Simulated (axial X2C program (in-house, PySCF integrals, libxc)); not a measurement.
## TsS⁻: relativistic diatomic calculation

- system: TsS⁻, single determinant with Ω = 1 (not the lowest found). The distance is the PBE0 minimum at charge −1.
- method: expectation values, HF and Kohn-Sham, two-component X2C with atomic mean-field Coulomb and Gaunt terms, Ts dyall-acv3z, S dyall-av3z (cores contracted) (axial X2C program (in-house, PySCF integrals, libxc))

Input:
```
{"zs": [117, 16], "q": -1, "bas": ["dyall-acv3z", "dyall-av3z"], "r0": 2.68, "levels": ["PBE0", "HF", "BP86", "LDA", "PBE"], "nst": 3}
```

The line is the task of a batch: nuclear charges, charge, bases, the levels to run, a first guess of the distance and further settings. This report covers the levels named above. The log is that of the reference distance.

Hardware: 1 thread of Arm Neoverse N1, 16 GiB of memory available, shared host.

Launched within a batch (the task file carries these settings):
```bash
python <driver script> task.json out
```

The program's output:
```
two-component X2C + atomic mean field  PBE0
basis functions 260  fitting functions 1274  grid points 5085
iter        total energy     max residual
   1     -53808.234811476     1.25e+01
   2     -53808.626402892     3.38e-03
   3     -53808.625753865     5.71e-03
   4     -53808.626854583     1.38e-03
   5     -53808.626942120     7.30e-04
   6     -53808.626971343     1.03e-04
   7     -53808.626972045     4.19e-05
   8     -53808.626972180     1.97e-05
   9     -53808.626972266     1.58e-05
  10     -53808.626972302     2.35e-06
  11     -53808.626972304     1.87e-06
converged
one-electron -72602.37347447  Coulomb 19321.04831957  exact exchange -200.22348085  xc functional -620.72637339  nuclear repulsion 367.03213740  atomic mean-field constant -73.38410057
```

Expectation values by level of theory:

```
                                             quantity   PBE0      HF   BP86    LDA    PBE
effective field for an electron dipole moment (GV/cm)   −250    −192   −224   −222   −220
           field gradient at the first nucleus (a.u.)   21.2    39.4   17.4   16.6   18.1
          field gradient at the second nucleus (a.u.)  0.363  −0.941  0.588  0.571  0.605
                           A∥/gI, first nucleus (MHz)  −7440   −7710  −6250  −6340  −6240
                          A∥/gI, second nucleus (MHz)   77.3     212   60.4   63.8   59.9
```

Each column comes from one determinant with 2 or more unpaired spinors, which can mix states, in a basis with contracted cores. The levels disagree widely: A∥/gI at the second nucleus runs from 59.9 to 212 MHz, the field gradient at the first nucleus runs from 16.6 to 39.4 a.u. and the field gradient at the second nucleus runs from −0.941 to 0.605 a.u. They may not all have settled in the same state, and these values aren't reliable properties of the molecule.

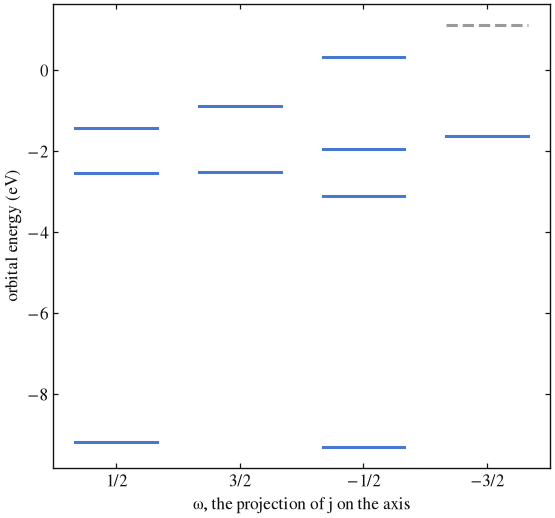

Fig. 1: Orbital energies (PBE0) near the frontier at 2.70 Å, filled (solid) and empty (dashed). The highest filled spinor (−1/2; 46 % Ts p, 25 % S p) lies at 0.33 eV, the lowest empty one (−3/2; 49 % S p, 36 % Ts p) at 1.12 eV. A filled level above zero is held only by the finite basis .

Summary:

- outcome: converged; the levels of theory disagree widely; a filled level lies above zero
- wall time: 11 s
- peak memory: 0.57 GiB

Remarks:

The highest filled level (PBE0, up to 0.33 eV) lies above zero. That is common for anions, where the functional's self-interaction leaves the outer electrons unbound; only the finite basis holds them, so such levels depend on it.
